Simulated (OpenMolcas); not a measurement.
# AlHSCl: single-point calculation (part 1 of 3)

AlHSCl, multiplicity 2, SMILES [SH][Al][Cl], computed with ROMP2/cc-pV(D+d)Z, ROHF (OpenMolcas 26.06).

The atoms were displaced at random from an optimised geometry.

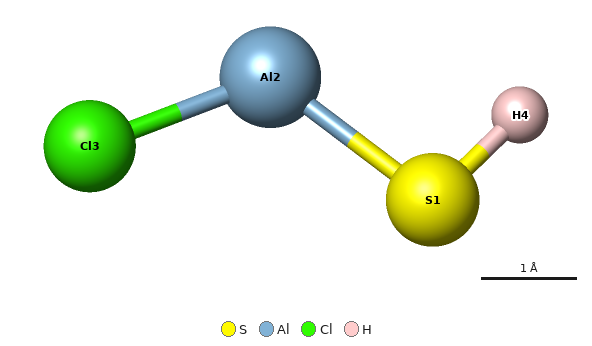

**Figure 1.** The structure as given in the input (ball-and-stick view, seen at a tilt; atoms are numbered from 1 in the order of the input). Sticks mark near contacts. Bond lengths as drawn: Al–Cl 2.11 Å, Al–S 2.20 Å and H–S 1.38 Å.

**Key numbers**

- outcome: converged
- total energy: −1099.953470 hartree
- SCF energy: −1099.637349 hartree
- correlation energy: −0.316121 hartree
- basis functions: 74
- hardware: 1 thread of Arm Neoverse V1, 24 GiB of memory available, shared host
- wall time: 7.5 s
- peak memory: 0.43 GiB

**Input file**
```
* AlClHS ROMP2
&GATEWAY
BasLib
$CurrDir
Coord
input.xyz
Basis
cc-pVDpdZ
Group
NoSym
&SEWARD
&SCF
UHF
Spin
2
PrOrbitals
1 2
&RASSCF
FileOrb
$Project.UnaOrb
Spin
2
Nactel
1 0 0
Inactive
23
Ras2
1
OutOrbitals
Canonical
OrbListing
Nothing
&CASPT2
IPEA
0.0
Frozen
15
```

**File input.xyz**
```
4

S      0.471716     0.985292    -0.742564
Al    -0.404276    -0.525297     0.600188
Cl     0.217233    -2.513229     0.281321
H     -0.198735     2.020613    -0.124511
```

Launch command:
```bash
export MOLCAS_MEM=1860
pymolcas calc.inp > calc.log
```

**Log**
```
--- Start Module: gateway ---

                                              &GATEWAY

                       available to each process: 1.9 GB of memory, 1 thread

 Basis Set     1 Label: S.CC-PVDPDZ
 Basis set is read from library:.
 basistype.tbl is not found

 Basis Set     2 Label: AL.CC-PVDPDZ
 Basis set is read from library:.
 basistype.tbl is not found

 Basis Set     3 Label: CL.CC-PVDPDZ
 Basis set is read from library:.
 basistype.tbl is not found

 Basis Set     4 Label: H.CC-PVDPDZ
 Basis set is read from library:.
 basistype.tbl is not found

++    Symmetry information:
      ---------------------

                    Character Table for C1

                             E
                    a        1  x, y, xy, Rz, z, xz, Ry, yz, Rx, I
--

++    Basis set information:
      ----------------------

      Basis set label: S.CC-PVDPDZ.........

      Electronic valence basis set:
      ------------------
      Associated Effective Charge  16.000000 au
      Associated Actual Charge     16.000000 au
      Nuclear Model: Point charge

      Shell  nPrim  nBasis  Cartesian Spherical Contaminant
         s      12       4        X
         p       8       3        X
         d       2       2                 X

      Basis set label: AL.CC-PVDPDZ.........

      Electronic valence basis set:
      ------------------
      Associated Effective Charge  13.000000 au
      Associated Actual Charge     13.000000 au
      Nuclear Model: Point charge

      Shell  nPrim  nBasis  Cartesian Spherical Contaminant
         s      12       4        X
         p       8       3        X
         d       2       2                 X

      Basis set label: CL.CC-PVDPDZ.........

      Electronic valence basis set:
      ------------------
      Associated Effective Charge  17.000000 au
      Associated Actual Charge     17.000000 au
      Nuclear Model: Point charge

      Shell  nPrim  nBasis  Cartesian Spherical Contaminant
         s      12       4        X
         p       8       3        X
         d       2       2                 X

      Basis set label: H.CC-PVDPDZ.........

      Electronic valence basis set:
      ------------------
      Associated Effective Charge   1.000000 au
      Associated Actual Charge      1.000000 au
      Nuclear Model: Point charge

      Shell  nPrim  nBasis  Cartesian Spherical Contaminant
         s       4       2        X
         p       1       1        X
--

++    Molecular structure info:
      -------------------------

                    ************************************************
                    **** Cartesian Coordinates / bohr, angstrom ****
                    ************************************************

     Center  Label                x              y              z                     x              y              z
        1      S1               0.891414       1.861932      -1.403243              0.471716       0.985292      -0.742564
        2      AL2             -0.763971      -0.992667       1.134191             -0.404276      -0.525297       0.600188
        3      CL3              0.410511      -4.749315       0.531620              0.217233      -2.513229       0.281321
        4      H4              -0.375555       3.818405      -0.235292             -0.198735       2.020613      -0.124511

                    ***************************************
                    *    InterNuclear Distances / bohr    *
                    ***************************************

               1 S1            2 AL2           3 CL3           4 H4
    1 S1       0.000000
    2 AL2      4.162644        0.000000
    3 CL3      6.905327        3.981821        0.000000
    4 H4       2.607126        5.017247        8.637816        0.000000

                    *******************************************
                    *    InterNuclear Distances / angstrom    *
                    *******************************************

               1 S1            2 AL2           3 CL3           4 H4
    1 S1       0.000000
    2 AL2      2.202776        0.000000
    3 CL3      3.654142        2.107089        0.000000
    4 H4       1.379632        2.655013        4.570936        0.000000
--

            Nuclear Potential Energy            155.55654416 au

--- Stop Module: gateway /rc=_RC_ALL_IS_WELL_ ---

--- Start Module: seward ---

                                              &SEWARD

                       available to each process: 1.9 GB of memory, 1 thread

               SEWARD will generate:
                  Multipole Moment integrals up to order  2
                  Kinetic Energy integrals
                  Nuclear Attraction integrals (point charge)
                  One-Electron Hamiltonian integrals
                  Velocity integrals
                  Orbital angular momentum around (  0.2303  -1.3640   0.0431 )
                  Velocity quadrupole around (  0.2303  -1.3640   0.0431 )
                  Two-Electron Repulsion integrals

                   Integrals are discarded if absolute value <: 1.00E-14
                   Integral cutoff threshold is set to       <: 1.00E-16

            Nuclear Potential Energy            155.55654416 au

      Basis set specifications :
      Symmetry species         a
      Basis functions           74

--- Stop Module: seward /rc=_RC_ALL_IS_WELL_ ---
--- Module seward spent 1 second ---

--- Start Module: scf ---

                                                &SCF

                       available to each process: 1.9 GB of memory, 1 thread

++    Input section:
      --------------

      Header of the integral files:

      Cartesian coordinates in angstrom:
      -----------------------------------------------------
      No.  Label        X            Y            Z
      -----------------------------------------------------
       1   S1         0.47171600   0.98529200  -0.74256400
       2   AL2       -0.40427600  -0.52529700   0.60018800
       3   CL3        0.21723300  -2.51322900   0.28132100
       4   H4        -0.19873500   2.02061300  -0.12451100
      -----------------------------------------------------
      Nuclear repulsion energy =  155.55654416
--

++    Orbital specifications:
      -----------------------

      Symmetry species               1
                                     a
      Frozen orbitals                0
      Occupied orbitals alpha       24
      Occupied orbitals beta        23
      Secondary orbitals alpha      50
      Secondary orbitals beta       51
      Deleted orbitals               0
      Total number of orbitals      74
      Number of basis functions     74
--

      Molecular charge                           0.000

++    Optimization specifications:
      ----------------------------

      SCF Algorithm: Conventional USCF
      D(i)-D(i-1) density differences are used
      Number of density matrices in core                 5
      Maximum number of NDDO SCF iterations            400
      Maximum number of HF SCF iterations              400
      Threshold for SCF energy change             1.00E-09
      Threshold for density matrix                1.00E-04
      Threshold for Fock matrix                   1.50E-04
      Threshold for linear dependence             1.00E-09
      Threshold at which DIIS is turned on        1.50E-01
      Maximum depth in the DIIS procedure                5
      Maximum depth in the BFGS Hessian update          30
      Threshold at which QNR/C2DIIS is turned on  7.50E-02
      Threshold for Norm(delta) (QNR/C2DIIS)      1.00E-03
      All orbitals punched on: UHFORB
--

      Input vectors read from INPORB
      Orbital file label: *Guess orbitals

++ Convergence information
                               UHF SCF        iterations: Energy and convergence statistics

Iter     Tot. SCF        One-elec.       Two-elec.     Energy      Max Dij or  Max Fij      DNorm      TNorm      AccCon     Time
         Energy          Energy          Energy        Change      Delta Norm                                                in Sec.

 The total and one-electron energies are shifted by a value of      1000. a.u.

   1   -99.460800612  -831.252156199   576.234811426   0.00E+00    1.78E-01*   1.65E-01*    9.98E+00   1.85E+02   None         0.
   2   -99.618826146  -833.434368314   578.258998006  -1.58E-01*   8.83E-02*   3.38E-02*    3.06E+00   1.85E+02   EDIIS        0.
   3   -99.635306923  -833.190094988   577.998243904  -1.65E-02*   2.95E-02*   9.13E-03*    9.56E-01   1.85E+02   c2DIIS       0.
   4   -99.637948345  -833.139381453   577.944888947  -2.64E-03*   4.12E-02*   4.74E-03*    3.72E-01   1.85E+02   QNRc2DIIS    0.
   5   -99.638339071  -833.163922702   577.969039469  -3.91E-04*   3.85E-02*   2.09E-03*    1.40E-01   1.85E+02   QNRc2DIIS    0.
   6   -99.638456042  -833.136761412   577.941761208  -1.17E-04*   4.22E-03*   4.74E-04*    1.39E-01   1.85E+02   QNRc2DIIS    0.
   7   -99.638461714  -833.142698432   577.947692556  -5.67E-06*   3.99E-03*   1.95E-04*    1.43E-02   1.85E+02   QNRc2DIIS    0.
   8   -99.638463442  -833.142026550   577.947018947  -1.73E-06*   1.28E-03*   5.98E-05     1.07E-02   1.85E+02   QNRc2DIIS    0.
   9   -99.638463582  -833.142031268   577.947023524  -1.40E-07*   2.73E-04    1.68E-05     4.12E-03   1.85E+02   QNRc2DIIS    0.
  10   -99.638463592  -833.141879809   577.946872055  -1.03E-08*   2.02E-04    8.44E-06     7.59E-04   1.85E+02   QNRc2DIIS    0.
  11   -99.638463596  -833.141912372   577.946904614  -3.72E-09*   8.30E-05    4.67E-06     4.82E-04   1.85E+02   QNRc2DIIS    0.
  12   -99.638463597  -833.141920648   577.946912890  -7.34E-10    3.34E-05    1.48E-06     2.21E-04   1.85E+02   QNRc2DIIS    0.

       Convergence after  12 Iterations
--

 *****************************************************************************************************************************
 *                                             SCF/KS-DFT Program, Final results                                             *
 *                                                       Final Results                                                       *
 *****************************************************************************************************************************

::    Total SCF energy                              -1099.6384635968
      One-electron energy                           -1833.1419206480
      Two-electron energy                             577.9469128896
      Nuclear repulsion energy                        155.5565441615
      Kinetic energy (interpolated)                  1099.6853341180
      Virial theorem                                    0.9999573782
      Total spin, S(S+1)                                0.7551106163
      Total spin, S                                     0.5025520517
      Max non-diagonal density matrix element           0.0000123686
      Max non-diagonal Fock matrix element              0.0000017042

      All orbitals with orbital energies smaller than  E(LUMO)+0.5 are printed

++    Molecular orbitals:
      -------------------

      Title: UHF orbitals (alpha)

      Molecular orbitals for symmetry species 1: a

      Basis set list:
        1 S1     1s                 16 S1     3d1-               31 AL2    2py                46 AL2    3d2+               61 CL3    3d2-
        2 S1     1s                 17 S1     3d1-               32 AL2    2py                47 CL3    1s                 62 CL3    3d1-
        3 S1     1s                 18 S1     3d0                33 AL2    2py                48 CL3    1s                 63 CL3    3d1-
        4 S1     1s                 19 S1     3d0                34 AL2    2pz                49 CL3    1s                 64 CL3    3d0
        5 S1     2px                20 S1     3d1+               35 AL2    2pz                50 CL3    1s                 65 CL3    3d0
        6 S1     2px                21 S1     3d1+               36 AL2    2pz                51 CL3    2px                66 CL3    3d1+
        7 S1     2px                22 S1     3d2+               37 AL2    3d2-               52 CL3    2px                67 CL3    3d1+
        8 S1     2py                23 S1     3d2+               38 AL2    3d2-               53 CL3    2px                68 CL3    3d2+
        9 S1     2py                24 AL2    1s                 39 AL2    3d1-               54 CL3    2py                69 CL3    3d2+
       10 S1     2py                25 AL2    1s                 40 AL2    3d1-               55 CL3    2py                70 H4     1s
       11 S1     2pz                26 AL2    1s                 41 AL2    3d0                56 CL3    2py                71 H4     1s
       12 S1     2pz                27 AL2    1s                 42 AL2    3d0                57 CL3    2pz                72 H4     2px
       13 S1     2pz                28 AL2    2px                43 AL2    3d1+               58 CL3    2pz                73 H4     2py
       14 S1     3d2-               29 AL2    2px                44 AL2    3d1+               59 CL3    2pz                74 H4     2pz
       15 S1     3d2-               30 AL2    2px                45 AL2    3d2+               60 CL3    3d2-

  Index Energy  Occupation Coefficients ...

    1 -104.8174    1.0000         47 CL3    1s     ( 1.000),

    2  -91.9576    1.0000          1 S1     1s     ( 1.000),

    3  -58.5465    1.0000         24 AL2    1s     ( 1.000),

    4  -10.5460    1.0000         48 CL3    1s     ( 1.003),

    5   -8.9610    1.0000          2 S1     1s     ( 1.003),

    6   -8.0139    1.0000         51 CL3    2px    (-0.425),    54 CL3    2py    ( 0.844),

    7   -8.0105    1.0000         51 CL3    2px    ( 0.492),    54 CL3    2py    ( 0.518),    57 CL3    2pz    (-0.700),

    8   -8.0104    1.0000         51 CL3    2px    ( 0.760),    57 CL3    2pz    ( 0.636),

    9   -6.6437    1.0000          5 S1     2px    ( 0.389),     8 S1     2py    ( 0.703),    11 S1     2pz    (-0.595),

   10   -6.6421    1.0000          5 S1     2px    (-0.516),     8 S1     2py    ( 0.702),    11 S1     2pz    ( 0.492),

   11   -6.6393    1.0000          5 S1     2px    ( 0.763),    11 S1     2pz    ( 0.636),

   12   -4.9581    1.0000         25 AL2    1s     ( 1.001),

   13   -3.2719    1.0000         28 AL2    2px    (-0.644),    34 AL2    2pz    ( 0.699),

   14   -3.2687    1.0000         28 AL2    2px    ( 0.758),    34 AL2    2pz    ( 0.638),

   15   -3.2678    1.0000         31 AL2    2py    ( 0.940),

   16   -1.0829    1.0000         49 CL3    1s     ( 0.931),

   17   -0.9614    1.0000          3 S1     1s     ( 0.867),

   18   -0.5844    1.0000          9 S1     2py    ( 0.424),    26 AL2    1s     (-0.647),    55 CL3    2py    (-0.564),

   19   -0.5384    1.0000          3 S1     1s     (-0.273),     6 S1     2px    (-0.282),     9 S1     2py    ( 0.459),    55 CL3    2py    ( 0.316),
                                  70 H4     1s     ( 0.520),

   20   -0.4785    1.0000          6 S1     2px    (-0.343),    12 S1     2pz    ( 0.456),    26 AL2    1s     ( 0.244),    32 AL2    2py    ( 0.374),
                                  52 CL3    2px    ( 0.399),    58 CL3    2pz    (-0.438),

   21   -0.4708    1.0000         52 CL3    2px    ( 0.691),    58 CL3    2pz    ( 0.582),

   22   -0.4670    1.0000         32 AL2    2py    (-0.313),    52 CL3    2px    ( 0.318),    55 CL3    2py    ( 0.552),    58 CL3    2pz    (-0.504),

   23   -0.3904    1.0000          6 S1     2px    ( 0.669),    12 S1     2pz    ( 0.557),

   24   -0.3298    1.0000         26 AL2    1s     ( 0.563),    29 AL2    2px    (-0.544),    35 AL2    2pz    ( 0.618),

   25    0.0371    0.0000         29 AL2    2px    ( 0.568),    35 AL2    2pz    ( 0.482),

   26    0.1172    0.0000          4 S1     1s     (-0.752),    33 AL2    2py    ( 1.093),    50 CL3    1s     ( 0.592),

   27    0.1300    0.0000          4 S1     1s     (-0.880),    27 AL2    1s     ( 1.009),    36 AL2    2pz    (-0.537),    71 H4     1s     ( 0.605),

   28    0.1586    0.0000         10 S1     2py    (-0.715),    26 AL2    1s     (-0.791),    36 AL2    2pz    ( 0.634),    71 H4     1s     ( 1.082),

   29    0.2628    0.0000         26 AL2    1s     ( 3.133),    27 AL2    1s     (-3.729),

   30    0.3155    0.0000         29 AL2    2px    (-1.456),    30 AL2    2px    ( 1.535),    35 AL2    2pz    (-2.034),    36 AL2    2pz    ( 2.156),

   31    0.3158    0.0000         29 AL2    2px    (-1.944),    30 AL2    2px    ( 2.070),    35 AL2    2pz    ( 1.215),    36 AL2    2pz    (-1.306),

   32    0.3428    0.0000         32 AL2    2py    (-2.117),    33 AL2    2py    ( 2.714),

   33    0.3714    0.0000         29 AL2    2px    ( 0.491),    30 AL2    2px    (-0.666),    35 AL2    2pz    ( 0.447),    36 AL2    2pz    (-0.595),
                                  42 AL2    3d0    ( 0.796),    46 AL2    3d2+   (-0.461),

   34    0.3733    0.0000         26 AL2    1s     (-0.667),    27 AL2    1s     ( 0.580),    36 AL2    2pz    (-0.532),    44 AL2    3d1+   (-0.548),
                                  71 H4     1s     (-1.057),
```
